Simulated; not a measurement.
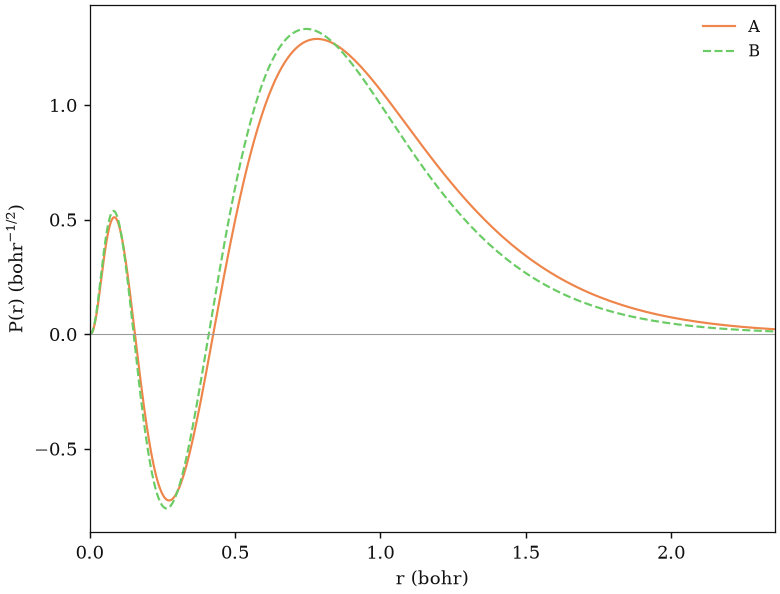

Two nuclei with the same 78 electrons, [Xe] 4f14 5d10, were computed: Pu¹⁶⁺; U¹⁴⁺. All numbers are computed, not measured: scalar-relativistic Kohn-Sham, PBE, spin-polarised, spherical densities, finite nucleus (the in-house radial solver).

The plot shows P(r) = r R(r) of the 5d down orbital in both runs (large components where relativistic).

Assign A and B.

Answer. A is U¹⁴⁺ (⟨r⟩ = 0.842 bohr, eigenvalue −314.9 eV); B is Pu¹⁶⁺ (⟨r⟩ = 0.795 bohr, eigenvalue −381.1 eV). The larger nuclear charge pulls the orbital in.

Of two timed runs behind this, the shorter took 20 s of wall time and the longer 30 s, on one thread (processor not recorded).
